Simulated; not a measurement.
# Run report: Mg₄O, geometry relaxation (part 4 of 5)

Continued. System: Mg₄O (slab, 15 atoms in the cell). Method: DFT PBE+D3(BJ), scalar-relativistic, plane waves, PAW, no spin polarisation; cutoff 420 eV, 3×4×1 k-mesh, Gaussian smearing of 0.1 eV. The structure derives from an entry of the Crystallography Open Database. The input holds or restrains some coordinates. It belongs to a series of runs on one base structure; here: 1 O3 a cell, upright, over a hollow Mg-Mg-Mg site.

Geometry of the input (Å; fractional positions):
```
6.2975  0.0000  0.0000
0.0000  5.0546  0.0000
0.0000  0.0000  26.6103
Mg 0.5000  0.7500  0.3006
Mg 0.0000  0.7500  0.3006
Mg 0.7500  0.2500  0.3348
Mg 0.2500  0.2500  0.3348
Mg 0.7500  0.7500  0.4031
Mg 0.2500  0.7500  0.4031
Mg 0.0000  0.2500  0.4344
Mg 0.5000  0.2500  0.4344
Mg 0.0000  0.7500  0.5071
Mg 0.5000  0.7500  0.5071
Mg 0.2500  0.2500  0.5355
Mg 0.7500  0.2500  0.5355
O  -0.0041  0.0799  0.6899
O  -0.0878  0.0116  0.6446
O  0.0000  0.0833  0.6054
```

## Trajectory as extended XYZ, continued
```
15
Lattice="6.2975 0.0000 0.0000 0.0000 5.0546 0.0000 0.0000 0.0000 26.6103" Properties=species:S:1:pos:R:3:forces:R:3 step=24 energy=-24787.90052
Mg    3.1488    3.7909    8.0000   -0.0183   0.0278  -0.1131
Mg    0.0000    3.7909    8.0000    0.0229   0.0205  -0.0813
Mg    4.7231    1.2636    8.9090   -0.0606  -0.0117  -0.1037
Mg    1.5744    1.2636    8.9090    0.0943  -0.0526  -0.1401
Mg    4.7231    3.7909   10.7269   -0.0785   0.0852   0.2532
Mg    1.5744    3.7909   10.7269    0.0873   0.1036   0.2332
Mg    0.0149    1.4428   11.6685   -0.0019  -0.0320  -0.0761
Mg    3.1822    1.1900   11.7326   -0.0060  -0.0063  -0.0116
Mg   -0.0339    4.1140   13.5266   -0.0637  -0.1079   0.0367
Mg    3.0837    3.6417   13.5731    0.0158   0.0305   0.0429
Mg    1.4331    1.1804   14.8962   -0.0112  -0.0777  -0.0420
Mg    4.8123    1.1210   14.9852   -0.0959  -0.0238  -0.1173
O    -0.0056    0.4200   16.1291   -0.0076  -0.1877  -0.0300
O    -0.7658   -0.7602   15.4120    0.0723   0.0697  -0.1456
O    -0.0411    1.1132   13.5374    0.0523   0.1637   0.2946
15
Lattice="6.2975 0.0000 0.0000 0.0000 5.0546 0.0000 0.0000 0.0000 26.6103" Properties=species:S:1:pos:R:3:forces:R:3 step=26 energy=-24787.99726
Mg    3.1488    3.7909    8.0000   -0.0109   0.0056  -0.0981
Mg    0.0000    3.7909    8.0000    0.0167   0.0113  -0.0861
Mg    4.7231    1.2636    8.9090   -0.0464   0.0096  -0.1038
Mg    1.5744    1.2636    8.9090    0.0746  -0.0459  -0.1122
Mg    4.7231    3.7909   10.7269   -0.1034   0.1124   0.2231
Mg    1.5744    3.7909   10.7269    0.1101   0.0922   0.2197
Mg   -0.0095    1.4333   11.6730    0.0289  -0.0843   0.0268
Mg    3.1706    1.2026   11.7602   -0.0334  -0.0270  -0.0082
Mg    0.0042    4.0588   13.4058   -0.0436  -0.0918   0.0827
Mg    3.1394    3.6243   13.6998    0.0637   0.0282   0.0686
Mg    1.4062    0.9441   14.9363   -0.0060   0.0382   0.1001
Mg    4.7518    1.0608   14.8765    0.1470  -0.0216   0.0415
O    -0.1752    0.1145   16.0311   -0.0985  -0.0700  -0.0899
O    -0.9867   -0.9429   15.1441   -0.0662   0.0153  -0.1395
O     0.0028    1.1464   13.5729   -0.0328   0.0277  -0.1247
15
Lattice="6.2975 0.0000 0.0000 0.0000 5.0546 0.0000 0.0000 0.0000 26.6103" Properties=species:S:1:pos:R:3:forces:R:3 step=28 energy=-24788.15890
Mg    3.1488    3.7909    8.0000   -0.0054  -0.0113  -0.0989
Mg    0.0000    3.7909    8.0000    0.0123   0.0202  -0.0973
Mg    4.7231    1.2636    8.9090   -0.0625   0.0228  -0.1116
Mg    1.5744    1.2636    8.9090    0.0845  -0.0466  -0.0977
Mg    4.7231    3.7909   10.7269   -0.1084   0.0628   0.2065
Mg    1.5744    3.7909   10.7269    0.1359   0.0214   0.1895
Mg   -0.0113    1.3567   11.6402    0.0087  -0.0122   0.0637
Mg    3.1392    1.2188   11.7997   -0.0329   0.0290   0.0279
Mg    0.0771    3.9521   13.3665   -0.1007  -0.0575   0.2387
Mg    3.2579    3.6571   13.9001   -0.1295  -0.0454  -0.0373
Mg    1.3631    0.8246   14.9880   -0.1307   0.0013   0.0457
Mg    4.7552    1.0769   14.7777    0.1251  -0.0374   0.0163
O    -0.3640   -0.0808   15.9120    0.4440   0.5568   0.4006
O    -1.2355   -1.0702   14.8721   -0.2835  -0.5538  -0.6867
O     0.0504    1.1423   13.5542    0.0427   0.0494  -0.0603
15
Lattice="6.2975 0.0000 0.0000 0.0000 5.0546 0.0000 0.0000 0.0000 26.6103" Properties=species:S:1:pos:R:3:forces:R:3 step=30 energy=-24789.06944
Mg    3.1488    3.7909    8.0000   -0.0040  -0.0027  -0.1039
Mg    0.0000    3.7909    8.0000   -0.0059  -0.0015  -0.1596
Mg    4.7231    1.2636    8.9090   -0.1126   0.0125  -0.1609
Mg    1.5744    1.2636    8.9090    0.1119  -0.0228  -0.0857
Mg    4.7231    3.7909   10.7269   -0.1742   0.0273   0.1652
Mg    1.5744    3.7909   10.7269    0.1689  -0.0121   0.1958
Mg   -0.0078    1.3134   11.6253   -0.0132  -0.0215   0.0896
Mg    3.1047    1.2373   11.8369   -0.0731  -0.0321   0.0346
Mg    0.0959    3.8570   13.3993   -0.3978  -0.0610   0.6983
Mg    3.1874    3.6229   13.9305   -0.9009  -0.1488  -0.4996
Mg    1.2983    0.7816   15.0542   -0.5540   0.0801   0.4492
Mg    4.8072    1.0481   14.7532    0.5049  -0.3305   0.4302
O    -0.3189    0.0008   15.9364    1.3940   1.3411   0.4008
O    -1.4147   -1.2805   14.5936   -0.0051  -0.9283  -0.9516
O     0.0969    1.1675   13.5290    0.0618   0.1009  -0.5022
15
Lattice="6.2975 0.0000 0.0000 0.0000 5.0546 0.0000 0.0000 0.0000 26.6103" Properties=species:S:1:pos:R:3:forces:R:3 step=32 energy=-24790.14402
Mg    3.1488    3.7909    8.0000   -0.0335  -0.0151  -0.1034
Mg    0.0000    3.7909    8.0000    0.0236  -0.0108  -0.1407
Mg    4.7231    1.2636    8.9090   -0.1393   0.0237  -0.1755
Mg    1.5744    1.2636    8.9090    0.1205  -0.0155  -0.1216
Mg    4.7231    3.7909   10.7269   -0.1989   0.0175   0.2142
Mg    1.5744    3.7909   10.7269    0.1466  -0.0209   0.2939
Mg   -0.0200    1.2895   11.5771   -0.0131  -0.0395   0.0057
Mg    3.0808    1.2350   11.8386   -0.0680  -0.0764   0.0415
Mg    0.0899    3.8042   13.5963   -0.1967   0.1013   0.6271
Mg    3.0687    3.6397   13.8224   -0.6338   0.0037  -0.4546
Mg    1.3580    0.9735   15.0373    0.3578   0.2914  -0.2222
Mg    4.9315    1.0145   14.7968    0.1908   0.1293   0.2245
O    -0.0376    0.1198   15.8903    0.3209   0.2086   0.0142
O    -1.5517   -1.5244   14.4647    0.1605  -0.7542  -0.1241
O     0.1380    1.2157   13.4514   -0.0392   0.1572  -0.0785
15
Lattice="6.2975 0.0000 0.0000 0.0000 5.0546 0.0000 0.0000 0.0000 26.6103" Properties=species:S:1:pos:R:3:forces:R:3 step=34 energy=-24791.07380
Mg    3.1488    3.7909    8.0000   -0.0184  -0.0364  -0.1116
Mg    0.0000    3.7909    8.0000    0.0083  -0.0207  -0.1349
Mg    4.7231    1.2636    8.9090   -0.1663   0.0505  -0.2130
Mg    1.5744    1.2636    8.9090    0.1259  -0.0048  -0.1294
Mg    4.7231    3.7909   10.7269   -0.2324   0.0346   0.2430
Mg    1.5744    3.7909   10.7269    0.1157  -0.0354   0.3296
Mg   -0.0483    1.2714   11.5466    0.0268  -0.0561   0.2053
Mg    3.0572    1.2208   11.8335    0.0119  -0.0506   0.0371
Mg    0.0788    3.8151   13.9469   -0.7408   0.1011   0.7493
Mg    3.0204    3.6894   13.7143   -0.0715   0.2920  -0.3600
Mg    1.5158    1.1732   14.9041   -0.1725  -0.4938  -0.2897
Mg    5.0271    1.1486   14.8347    0.0176   0.7875  -0.2023
O     0.1595    0.0685   15.6799    0.1020  -0.1930  -0.5864
O    -1.6943   -1.8834   14.4442    0.7351  -0.7898   0.3817
O     0.1713    1.3707   13.4113    0.2557   0.4173   0.0828
15
Lattice="6.2975 0.0000 0.0000 0.0000 5.0546 0.0000 0.0000 0.0000 26.6103" Properties=species:S:1:pos:R:3:forces:R:3 step=36 energy=-24791.82925
Mg    3.1488    3.7909    8.0000    0.0127  -0.0471  -0.1122
Mg    0.0000    3.7909    8.0000   -0.0137  -0.0664  -0.1458
Mg    4.7231    1.2636    8.9090   -0.1252   0.0759  -0.2075
Mg    1.5744    1.2636    8.9090    0.1037   0.0136  -0.1116
Mg    4.7231    3.7909   10.7269   -0.1691   0.0502   0.2348
Mg    1.5744    3.7909   10.7269    0.1145  -0.0256   0.2994
Mg   -0.0236    1.2859   11.5866   -0.0619  -0.1879   0.0363
Mg    3.0953    1.2061   11.8064    0.0688  -0.0123  -0.0176
Mg   -0.0366    3.7307   14.1694   -0.0252  -0.8797  -0.5004
Mg    3.1185    3.7269   13.6199    0.3292   0.0299  -0.1488
Mg    1.6493    1.0708   14.7228   -0.0690  -0.4258  -0.2142
Mg    5.1250    1.2246   14.7731    0.0794  -0.5244  -0.0830
O     0.2367    0.0094   15.4923    0.0412   0.4546   0.0391
O    -1.7545   -2.0519   14.5983   -0.5789   0.3330   0.2971
O     0.3125    1.6583   13.3983    0.2946   1.2082   0.6372
15
Lattice="6.2975 0.0000 0.0000 0.0000 5.0546 0.0000 0.0000 0.0000 26.6103" Properties=species:S:1:pos:R:3:forces:R:3 step=38 energy=-24792.53338
Mg    3.1488    3.7909    8.0000    0.0335  -0.0204  -0.0966
Mg    0.0000    3.7909    8.0000   -0.0238  -0.0957  -0.1208
Mg    4.7231    1.2636    8.9090    0.0104   0.0570  -0.1627
Mg    1.5744    1.2636    8.9090    0.0002   0.0189  -0.0783
Mg    4.7231    3.7909   10.7269    0.0587  -0.0152   0.1960
Mg    1.5744    3.7909   10.7269    0.0011  -0.0189   0.2541
Mg    0.0129    1.2626   11.7390    0.0863   0.0259   0.2797
Mg    3.1756    1.1710   11.7275    0.0694  -0.0067  -0.0382
Mg   -0.2028    3.6119   14.2191   -0.4557   0.6747   0.3441
Mg    3.2072    3.7355   13.4663    0.1092  -0.1015  -0.0116
Mg    1.7023    0.9390   14.5697   -0.1145   0.1384  -0.1500
Mg    5.1000    1.1613   14.7082   -0.0833  -0.0072   0.0068
O     0.2383    0.0077   15.3479   -0.0612  -0.0216  -0.0535
O    -1.9713   -2.1363   14.7676   -0.2391  -0.1013  -0.1314
O     0.4194    2.0147   13.5203    0.6061  -0.5269  -0.2384
15
Lattice="6.2975 0.0000 0.0000 0.0000 5.0546 0.0000 0.0000 0.0000 26.6103" Properties=species:S:1:pos:R:3:forces:R:3 step=40 energy=-24792.72420
Mg    3.1488    3.7909    8.0000    0.0298  -0.0136  -0.1092
Mg    0.0000    3.7909    8.0000   -0.0107  -0.0903  -0.1257
Mg    4.7231    1.2636    8.9090    0.0758   0.0399  -0.1435
Mg    1.5744    1.2636    8.9090   -0.0200   0.0263  -0.0523
Mg    4.7231    3.7909   10.7269    0.1305  -0.0467   0.2806
Mg    1.5744    3.7909   10.7269   -0.0584   0.0386   0.0287
Mg    0.1112    1.3195   11.8939   -0.0063  -0.0031  -0.0621
Mg    3.2455    1.1434   11.6900    0.0219   0.0110   0.0617
Mg   -0.5061    3.6416   14.3777    0.0492  -0.1925  -0.0807
Mg    2.9251    3.7032   13.3987   -0.1033  -0.1876   0.1217
Mg    1.6096    0.9791   14.6272   -0.0805   0.0162   0.1295
Mg    4.8850    1.1429   14.6223   -0.2638   0.0114   0.0102
O     0.0430    0.1060   15.3306   -0.0104  -0.0430  -0.0084
O    -2.2989   -2.2244   14.7255    0.2828  -0.0281  -0.0946
O     0.5407    2.2191   13.6058   -0.0366   0.4625   0.0442
15
Lattice="6.2975 0.0000 0.0000 0.0000 5.0546 0.0000 0.0000 0.0000 26.6103" Properties=species:S:1:pos:R:3:forces:R:3 step=42 energy=-24793.06999
Mg    3.1488    3.7909    8.0000    0.0501  -0.0026  -0.1150
Mg    0.0000    3.7909    8.0000   -0.0264  -0.0733  -0.1220
Mg    4.7231    1.2636    8.9090    0.0878   0.0264  -0.1334
Mg    1.5744    1.2636    8.9090   -0.0144   0.0232  -0.0020
Mg    4.7231    3.7909   10.7269    0.1389  -0.1034   0.3583
Mg    1.5744    3.7909   10.7269   -0.0456   0.1347  -0.1892
Mg    0.1956    1.4003   11.9968   -0.1114  -0.0138  -0.0805
Mg    3.2925    1.1001   11.7302   -0.0221   0.0044   0.0439
Mg   -0.6890    3.6454   14.4161    0.2717  -0.4038  -0.2500
Mg    2.5611    3.5897   13.4744   -0.1722  -0.0700   0.1720
Mg    1.4847    1.0457   14.7240   -0.1601  -0.0974   0.0817
Mg    4.6187    1.0756   14.5808   -0.5492  -0.2175   0.1552
O    -0.1425    0.1729   15.2857   -0.0289   0.2102  -0.1330
O    -2.4543   -2.2681   14.6810    0.3380   0.2408   0.0300
O     0.7129    2.4873   13.6508    0.2455   0.3426   0.1833
15
Lattice="6.2975 0.0000 0.0000 0.0000 5.0546 0.0000 0.0000 0.0000 26.6103" Properties=species:S:1:pos:R:3:forces:R:3 step=43 energy=-24793.21655
Mg    3.1488    3.7909    8.0000    0.0730   0.0038  -0.1213
Mg    0.0000    3.7909    8.0000   -0.0536  -0.0588  -0.1168
Mg    4.7231    1.2636    8.9090    0.0816   0.0179  -0.1394
Mg    1.5744    1.2636    8.9090   -0.0161   0.0208   0.0229
Mg    4.7231    3.7909   10.7269    0.1376  -0.1048   0.3855
Mg    1.5744    3.7909   10.7269   -0.0400   0.1517  -0.1781
Mg    0.1929    1.4248   12.0278   -0.1096  -0.0105  -0.0402
Mg    3.2874    1.0929   11.7523   -0.0261   0.0363  -0.0086
Mg   -0.6815    3.6153   14.3892    0.2468  -0.2622  -0.2158
Mg    2.4528    3.5704   13.5433    1.0162   0.4891   0.0809
Mg    1.4226    1.0459   14.7568   -0.1202  -0.1073   0.0980
Mg    4.4404    1.0150   14.6309   -0.4250  -0.1408   0.2710
O    -0.2201    0.2005   15.2350   -0.2563   0.1169  -0.1866
O    -2.4434   -2.2386   14.6693    0.3402   0.1208  -0.0544
O     0.8329    2.5580   13.6705   -0.8452  -0.2726   0.1999
15
Lattice="6.2975 0.0000 0.0000 0.0000 5.0546 0.0000 0.0000 0.0000 26.6103" Properties=species:S:1:pos:R:3:forces:R:3 step=45 energy=-24793.51303
Mg    3.1488    3.7909    8.0000    0.0972   0.0130  -0.1401
Mg    0.0000    3.7909    8.0000   -0.0861  -0.0293  -0.1251
Mg    4.7231    1.2636    8.9090    0.0542   0.0058  -0.1406
Mg    1.5744    1.2636    8.9090   -0.0039   0.0145   0.0310
Mg    4.7231    3.7909   10.7269    0.0627  -0.0322   0.4025
Mg    1.5744    3.7909   10.7269   -0.0330   0.1500  -0.0339
Mg    0.1252    1.4345   12.0394   -0.0135  -0.0282  -0.0396
Mg    3.2516    1.1289   11.7501    0.0057   0.0115  -0.0236
Mg   -0.6411    3.5679   14.2985   -0.1264   0.2142  -0.0081
Mg    2.5418    3.5958   13.6029    0.1294   0.0605   0.0432
Mg    1.2482    1.0204   14.8089    0.1496  -0.0973   0.0631
Mg    4.1613    0.9334   14.8846   -0.0839   0.1207   0.1563
O    -0.4002    0.2030   15.1580   -0.2127  -0.1376  -0.0668
O    -2.3564   -2.2338   14.6639    0.0292  -0.1967  -0.0496
O     0.8490    2.5355   13.6564    0.0314  -0.0691  -0.0687
15
Lattice="6.2975 0.0000 0.0000 0.0000 5.0546 0.0000 0.0000 0.0000 26.6103" Properties=species:S:1:pos:R:3:forces:R:3 step=47 energy=-24793.59254
Mg    3.1488    3.7909    8.0000    0.0935   0.0095  -0.1433
Mg    0.0000    3.7909    8.0000   -0.0841  -0.0087  -0.1391
Mg    4.7231    1.2636    8.9090    0.0240   0.0022  -0.1138
Mg    1.5744    1.2636    8.9090    0.0215   0.0166   0.0356
Mg    4.7231    3.7909   10.7269    0.0213  -0.0529   0.3541
Mg    1.5744    3.7909   10.7269   -0.0007   0.0882   0.0347
Mg    0.1009    1.3438   11.9907    0.0690   0.0386   0.0395
Mg    3.2503    1.1324   11.7948    0.0080   0.0515   0.0161
Mg   -0.8279    3.4833   14.0579    0.0167  -0.0256   0.0844
Mg    2.4060    3.5289   13.6958   -0.1395  -0.0684   0.0173
Mg    1.0431    0.9065   14.8757   -0.1685  -0.0134  -0.0544
Mg    3.9339    0.7941   15.0748    0.1287   0.1210   0.0178
O    -0.6255    0.0387   15.0626    0.1088   0.0191   0.0041
O    -2.4595   -2.4281   14.5760   -0.0624  -0.0869  -0.1755
O     0.7495    2.4126   13.6357   -0.0341  -0.0894   0.0203
15
Lattice="6.2975 0.0000 0.0000 0.0000 5.0546 0.0000 0.0000 0.0000 26.6103" Properties=species:S:1:pos:R:3:forces:R:3 step=49 energy=-24793.73952
Mg    3.1488    3.7909    8.0000    0.0663   0.0118  -0.1497
Mg    0.0000    3.7909    8.0000   -0.0535   0.0066  -0.1552
Mg    4.7231    1.2636    8.9090    0.0140   0.0004  -0.0588
Mg    1.5744    1.2636    8.9090    0.0375   0.0110   0.0392
Mg    4.7231    3.7909   10.7269    0.0209   0.0197   0.2867
Mg    1.5744    3.7909   10.7269    0.0622   0.1127   0.0326
Mg    0.1222    1.3000   11.9577    0.0503   0.0077  -0.0231
Mg    3.2737    1.1822   11.8680    0.0399   0.0845   0.1871
Mg   -0.9775    3.3691   13.9939   -0.0007   0.0183   0.0275
Mg    2.2047    3.4467   13.7264   -0.0653  -0.0998   0.0050
Mg    0.8515    0.7692   14.9252   -0.0541   0.0107  -0.0357
Mg    3.7835    0.6759   15.1126   -0.0263   0.0230  -0.0078
O    -0.8002   -0.1320   15.0977   -0.0234  -0.0557   0.0711
O    -2.6009   -2.6586   14.3036   -0.0458  -0.1246  -0.3638
O     0.6019    2.2715   13.6750   -0.0208  -0.0252   0.1453
15
Lattice="6.2975 0.0000 0.0000 0.0000 5.0546 0.0000 0.0000 0.0000 26.6103" Properties=species:S:1:pos:R:3:forces:R:3 step=51 energy=-24794.04092
Mg    3.1488    3.7909    8.0000    0.0414   0.0182  -0.1590
Mg    0.0000    3.7909    8.0000   -0.0249   0.0155  -0.1568
Mg    4.7231    1.2636    8.9090    0.0096  -0.0018   0.0309
Mg    1.5744    1.2636    8.9090    0.0492   0.0084   0.0704
Mg    4.7231    3.7909   10.7269    0.0471   0.1137   0.2284
Mg    1.5744    3.7909   10.7269    0.1107   0.1557   0.0643
Mg    0.1710    1.2865   11.9520    0.0510  -0.0249  -0.0558
Mg    3.3324    1.2398   12.0228    0.0576   0.0596   0.1893
Mg   -1.0651    3.3137   13.9314    0.0605   0.0673  -0.0244
Mg    2.1073    3.3754   13.7266   -0.1519  -0.0370  -0.0138
Mg    0.7217    0.6729   14.9735   -0.0225  -0.0190  -0.0086
Mg    3.6820    0.6349   15.1017   -0.0824  -0.0916   0.0203
O    -0.9314   -0.2435   15.1311   -0.1241  -0.0768   0.0403
O    -2.6622   -2.8507   13.9710   -0.0055  -0.1797  -0.3942
O     0.5169    2.1889   13.7403   -0.0149  -0.0064   0.1699
15
Lattice="6.2975 0.0000 0.0000 0.0000 5.0546 0.0000 0.0000 0.0000 26.6103" Properties=species:S:1:pos:R:3:forces:R:3 step=53 energy=-24794.17913
Mg    3.1488    3.7909    8.0000    0.0313   0.0129  -0.1684
Mg    0.0000    3.7909    8.0000   -0.0150   0.0043  -0.1649
Mg    4.7231    1.2636    8.9090    0.0268   0.0117   0.0257
Mg    1.5744    1.2636    8.9090    0.0340   0.0128   0.0657
Mg    4.7231    3.7909   10.7269    0.1119   0.0137   0.1689
Mg    1.5744    3.7909   10.7269    0.0758   0.0450   0.0945
Mg    0.1566    1.2253   11.9596    0.0401   0.0102  -0.0115
Mg    3.3286    1.1754   11.9505   -0.0753   0.0846   0.0474
Mg   -1.2242    3.1770   13.8997    0.0143  -0.0245   0.0250
Mg    1.9334    3.1997   13.7260   -0.0358  -0.1080  -0.0052
Mg    0.4806    0.4907   15.0358    0.0178   0.0029  -0.0678
Mg    3.4489    0.4834   15.0368   -0.0400   0.0064  -0.0516
O    -1.1815   -0.4183   15.1486   -0.0546  -0.0476   0.0160
O    -2.7947   -3.0373   13.8162   -0.1062  -0.0082   0.0122
O     0.3510    2.0289   13.8264   -0.0228  -0.0144   0.0147
15
Lattice="6.2975 0.0000 0.0000 0.0000 5.0546 0.0000 0.0000 0.0000 26.6103" Properties=species:S:1:pos:R:3:forces:R:3 step=55 energy=-24794.24569
Mg    3.1488    3.7909    8.0000    0.0247   0.0014  -0.1738
Mg    0.0000    3.7909    8.0000   -0.0207   0.0009  -0.1743
Mg    4.7231    1.2636    8.9090    0.0095   0.0180  -0.0100
Mg    1.5744    1.2636    8.9090    0.0073   0.0099   0.0326
Mg    4.7231    3.7909   10.7269    0.0296  -0.0120   0.1805
Mg    1.5744    3.7909   10.7269    0.0218  -0.0005   0.1279
Mg    0.0210    1.1931   11.8821    0.0379   0.0051   0.0557
Mg    3.2010    1.1993   11.8762   -0.0760  -0.0192   0.0497
Mg   -1.5153    2.9953   13.9097   -0.0113  -0.0306   0.0000
Mg    1.6321    3.0254   13.7341    0.0214  -0.0483   0.0202
Mg    0.1565    0.2968   14.9824    0.0896   0.0470  -0.0484
Mg    3.1345    0.2976   14.9894   -0.1226   0.0621  -0.0869
O    -1.5038   -0.5983   15.1473   -0.0085  -0.0445   0.0078
O    -3.0921   -3.1980   13.8057   -0.0039   0.0191   0.0364
O     0.0598    1.8604   13.8136    0.0011  -0.0085  -0.0173
15
Lattice="6.2975 0.0000 0.0000 0.0000 5.0546 0.0000 0.0000 0.0000 26.6103" Properties=species:S:1:pos:R:3:forces:R:3 step=57 energy=-24794.25075
Mg    3.1488    3.7909    8.0000    0.0180   0.0001  -0.1729
Mg    0.0000    3.7909    8.0000   -0.0183   0.0003  -0.1732
Mg    4.7231    1.2636    8.9090   -0.0008   0.0189  -0.0045
Mg    1.5744    1.2636    8.9090   -0.0003   0.0113   0.0286
Mg    4.7231    3.7909   10.7269   -0.0031  -0.0227   0.1882
Mg    1.5744    3.7909   10.7269   -0.0004  -0.0161   0.1323
Mg   -0.0077    1.1886   11.8806    0.0074   0.0029   0.0016
Mg    3.1515    1.1881   11.8846   -0.0058   0.0010  -0.0042
Mg   -1.5788    2.9819   13.9099   -0.0013  -0.0062  -0.0018
Mg    1.5694    3.0142   13.7347    0.0015   0.0042   0.0041
Mg    0.0870    0.2803   14.9579    0.0115   0.0189   0.0139
Mg    3.0498    0.2856   14.9650    0.0015  -0.0077   0.0030
O    -1.5807   -0.6055   15.1375   -0.0086   0.0000  -0.0066
O    -3.1567   -3.2006   13.8098    0.0000  -0.0080  -0.0041
O    -0.0016    1.8520   13.8070   -0.0013   0.0030  -0.0043
```

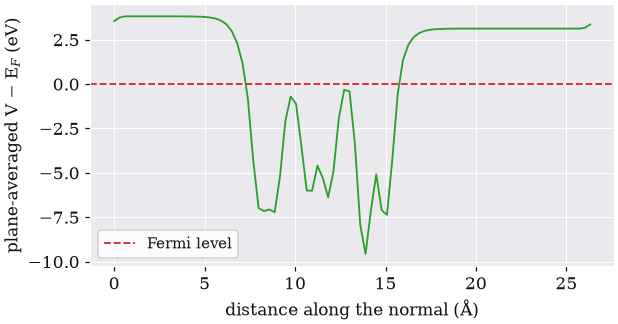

Fig. 1: Plane average of the electrostatic potential energy of an electron across the cell, from the Fermi level. The vacuum level lies 3.13 eV above the Fermi level on the upper side and 3.82 eV on the lower.

The PBE+D3(BJ) relaxation behind this (15 atoms in its input) took 16 min on 4 threads of Arm Neoverse V1, with a peak memory of 1.8 GiB. The command was `dft run input.yaml --threads 4 --pin off --max-ram 10240MiB --backend cpu --events-out ev --progress --plain --runs-dir out`. The host was shared with other jobs. The program was a development build.
